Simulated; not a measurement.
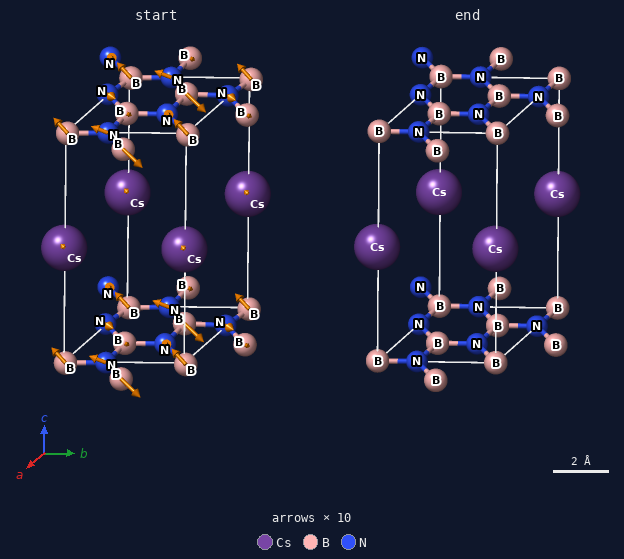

The structure of solid CsB3N3 (a generated structure, set up in P1) (coarse preliminary run) before (left) and after (right) a relaxation, at one scale. The orange arrows give the displacements (the part carried along by the change of the cell is left out), 10 times their true length.

Style: ball-and-stick. Shown: the cell of the calculation, from a free direction.

Method: DFT PBE, scalar-relativistic, plane waves, PAW. Set-up: plane-wave cutoff 420 eV; k-point mesh 6 × 6 × 2; occupations gaussian; smearing width 0.2 eV; no spin polarisation; cell and atoms relaxed; force threshold 0.025 eV/Å; at most 60 steps.

### Summarise the run.

The largest move relative to the cell is that of a B atom, 0.11 Å roughly along [2 3 0]. Largest moves by element: B 0.11 Å, N 0.07 Å, Cs 0.02 Å. Cell: a 4.439 → 4.371 Å (−1.5 %), b 4.444 → 4.370 Å (−1.7 %), c 9.970 → 9.954 Å (−0.2 %), α 89.6° → 89.7°, γ 120.6° → 120.0°. Volume −2.8 %. Some distances before and after: B–N 1.322 → 1.457 Å, B–N 1.559 → 1.457 Å, B–N 1.526 → 1.457 Å, B–N 1.504 → 1.456 Å. Among the angles between lasting bonds that change: N–B–N 112.7° → 120.0°, N–B–N 126.8° → 120.0°, B–N–B 126.1° → 120.0°. The space group stays P1 (No. 1). After 3 accepted moves (4 points after the start) the energy has fallen by 0.817 eV per cell of the calculation. Largest force component: 6.4 eV/Å at the start, 0.013 eV/Å at the end. Pressure: −1.92 GPa at the start and −0.04 GPa at the end. At 1 point the geometry stayed and the basis and grid were re-selected for the new cell (energy shift of 4.8 meV per cell of the calculation at most each time). The run took 85 s on 1 thread of Arm Neoverse V2, on a shared host, peak memory 0.45 GiB.
